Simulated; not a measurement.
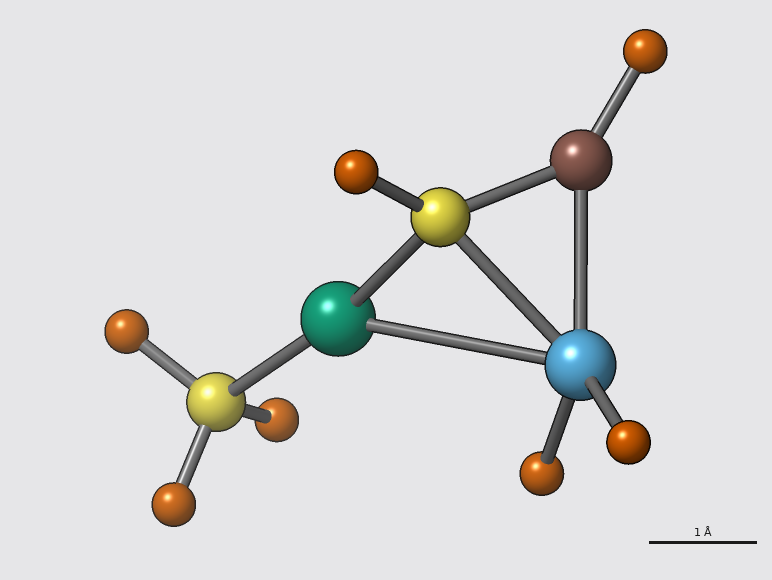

Ball-and-stick drawing of a structure. Every bond is drawn as one stick, whatever its order. Colours: carbon yellow, zinc teal, boron brown, silicon blue, hydrogen orange.

The geometry was computed by an optimisation with PBE0-D4/def2-TZVP.

**What is the molecular formula?**

C₂H₇BSiZn, 12 atoms: 2 carbon, 7 hydrogen, 1 boron, 1 silicon and 1 zinc.

**Which point group does it belong to?**

C1.

**Count the bonded pairs by element.**

4 C–H, 2 C–Zn, 2 Si–H, 1 C–Si, 1 B–Si, 1 Si–Zn, 1 C–B, 1 B–H. Sticks follow a distance rule.

More results for the same structure follow; atom numbers are the same in all pictures, views and colours differ.

## Shape

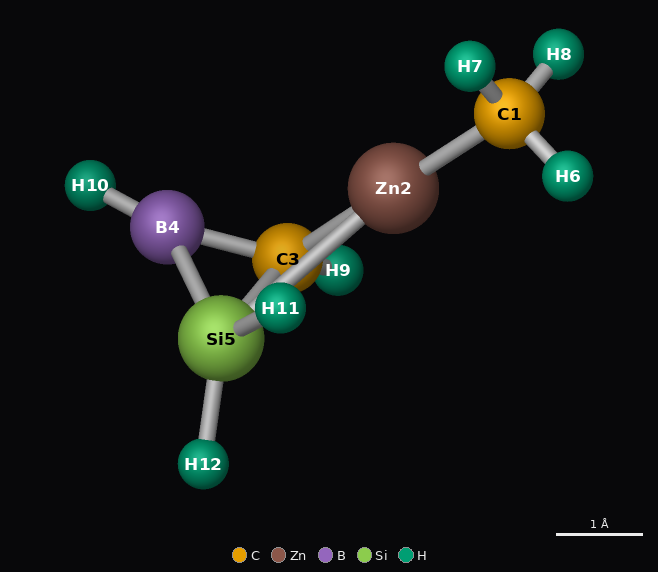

The atoms are numbered.

List the bonds and their lengths.

```json
{"bond": "C1–Zn2", "length (Å)": "1.936"}
{"bond": "C1–H6", "length (Å)": "1.092"}
{"bond": "C1–H7", "length (Å)": "1.092"}
{"bond": "C1–H8", "length (Å)": "1.092"}
{"bond": "Zn2–C3", "length (Å)": "1.976"}
{"bond": "Zn2–Si5", "length (Å)": "2.689"}
{"bond": "C3–B4", "length (Å)": "1.470"}
{"bond": "C3–Si5", "length (Å)": "1.907"}
{"bond": "C3–H9", "length (Å)": "1.090"}
{"bond": "B4–Si5", "length (Å)": "1.938"}
{"bond": "B4–H10", "length (Å)": "1.187"}
{"bond": "Si5–H11", "length (Å)": "1.504"}
{"bond": "Si5–H12", "length (Å)": "1.486"}
```

## Levels of theory compared

Program: an electronic-structure code.

At this fixed geometry, give dipole (D), HOMO–LUMO gap (eV) at these levels: B3LYP-D4/def2-TZVPP; PBE-D4/def2-TZVPP; r2SCAN-D4/def2-TZVPP; ωB97M-V/def2-TZVPP.

```json
{"level": "B3LYP-D4/def2-TZVPP", "dipole (D)": "1.45", "HOMO–LUMO gap (eV)": "5.06"}
{"level": "PBE-D4/def2-TZVPP", "dipole (D)": "1.63", "HOMO–LUMO gap (eV)": "3.52"}
{"level": "r2SCAN-D4/def2-TZVPP", "dipole (D)": "1.56", "HOMO–LUMO gap (eV)": "3.95"}
{"level": "ωB97M-V/def2-TZVPP", "dipole (D)": "1.38", "HOMO–LUMO gap (eV)": "9.34"}
```

## Vibrations

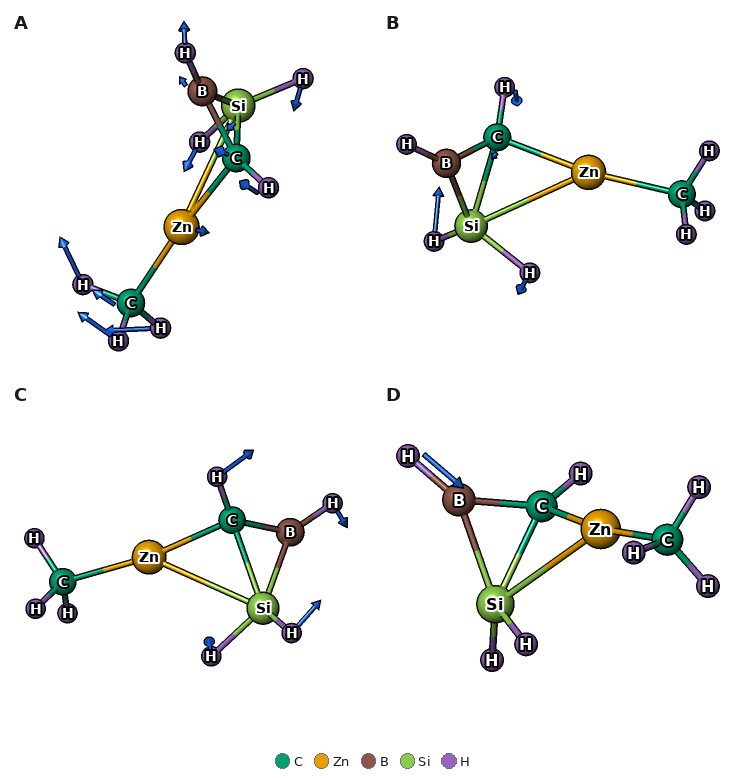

4 normal modes of one molecule or complex, as arrows. Harmonic vibrations computed with RKS PBE0-D4/def2-TZVP at a stationary point of the same level.

**Match the panels to the wavenumbers 119 cm⁻¹, 569 cm⁻¹, 968 cm⁻¹, 2699 cm⁻¹.**

A: 119 cm⁻¹
B: 569 cm⁻¹
C: 968 cm⁻¹, angle bending
D: 2699 cm⁻¹, B–H stretching

## Charges

The questions are on Mulliken charges. Level of theory: RKS B3LYP-D4/def2-TZVPP.

**Which atom carries the highest charge (most positive or least negative)?**

Zn2 (0.25 e).

**And the lowest?**

C1 (−0.45 e).

List the Mulliken charges.

```csv
atom,value (e)
C1,−0.45
Zn2,0.25
C3,−0.12
B4,−0.07
Si5,0.06
H6,0.10
H7,0.10
H8,0.10
H9,0.13
H10,0.05
H11,−0.08
H12,−0.07
```

Mulliken values depend strongly on the basis set and can even reverse the polarity of a bond.

Wall times with 12 atoms in the input: PBE-D4/def2-TZVPP single point, 2.7 s; r2SCAN-D4/def2-TZVPP single point, 4.4 s; B3LYP-D4/def2-TZVPP single point, 6 s; wB97M-V/def2-TZVPP single point, 11 s; PBE0-D4/def2-TZVP relaxation, 96 s; PBE0-D4/def2-TZVP vibrational analysis, 2.9 min. They ran on 4 threads of Intel Xeon Platinum 8488C. Launch command: `dft run in.yaml --threads 4 --pin off --events-out ev --progress --plain --max-ram 10444MiB`. This isn't a like-for-like benchmark. The hosts were shared with other jobs. The program was a development build.
